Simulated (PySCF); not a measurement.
**C6H12AlN: density, localisation and related maps**

The calculation's input:

```
{"job": {"kind": "nmr", "xc": "PBE0", "basis": "pcSseg-1"}, "charge": 0, "multiplicity": 1}
C     -4.087858    -0.627681    -0.076185
C     -2.977375     0.141071    -0.527163
N     -2.093811     0.765751    -0.909131
Al    -0.335011     1.613664    -0.503833
C      0.919745     0.139141    -0.983379
C      1.005277    -1.010770     0.003372
C      2.011961     0.081387     0.072631
C      3.447953    -0.168483    -0.311272
H     -4.469069    -0.195037     0.848991
H     -3.768904    -1.653132     0.109887
H     -4.874477    -0.621958    -0.830810
H     -0.438266     2.923075    -1.330736
H     -0.566831     1.727706     1.051877
H      1.288215    -0.136950    -1.973291
H      0.266285    -1.062077     0.795903
H      1.323639    -1.981207    -0.354861
H      1.901683     0.766681     0.914060
H      3.505349    -0.862330    -1.148137
H      4.005748    -0.591251     0.525118
H      3.930597     0.763077    -0.605164
```

Command:

```sh
OMP_NUM_THREADS=1 python probes_run.py task.json out
```

Geometry: GFN2-xTB.

Theory: PySCF, PBE0/pcSseg-1, SCF density, gas phase, non-relativistic.

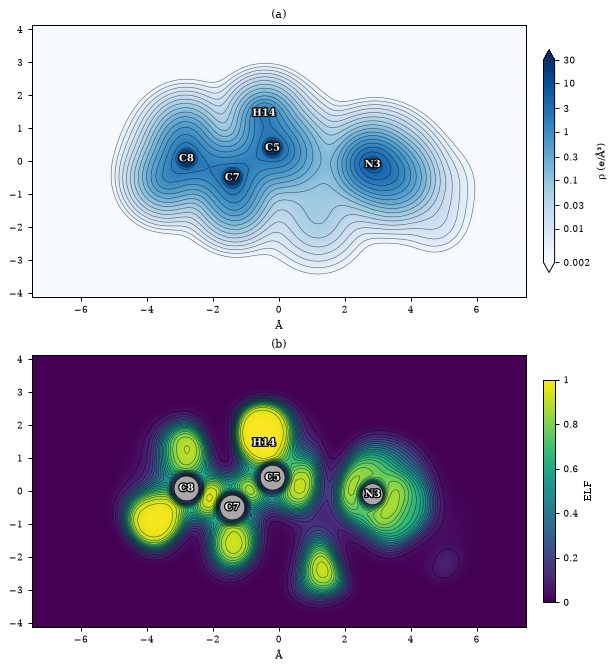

Figure 1. (a) electron density; (b) electron localisation function on the plane of atoms C5, C7 and C8. Grey discs cover the atomic cores in the ELF map.

Describe what can be read from this map.

Answer. The plane passes through N, C and H nuclei. C–H (1.09 Å): ρ at the midpoint is about 1.9 e/Å³; the ELF climbs to about 1 towards the hydrogen, as it does in any bond to H; a covalent bond by its length. C–C (1.51 Å): the density is about 1.7 e/Å³ at the midpoint; the ELF peaks at about 0.95 between the atoms: localised, covalent bonding.

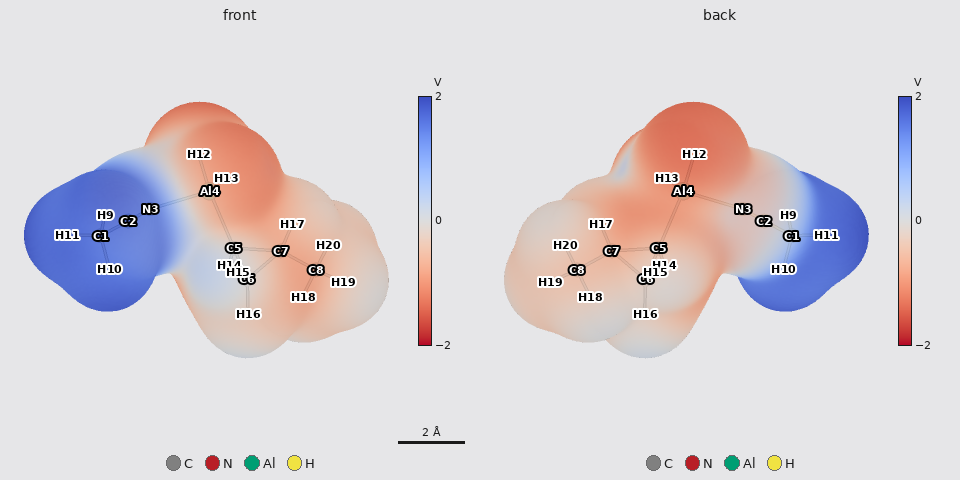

Figure 2. The molecular electrostatic potential painted on the density surface at 0.001 e/bohr³, seen from the front and from behind; red is negative and blue positive.

Describe the electrostatic potential map.

Answer. The most negative region (about −1.4 V) lies over H12, the most positive (about +1.8 V) over H11.

Timing: the PBE0/pcSseg-1 NMR shielding run behind this (20 atoms in its input) took 80 s of wall time on one thread of Arm Neoverse N1, with a peak memory of 0.91 GiB. The host was shared with other jobs.
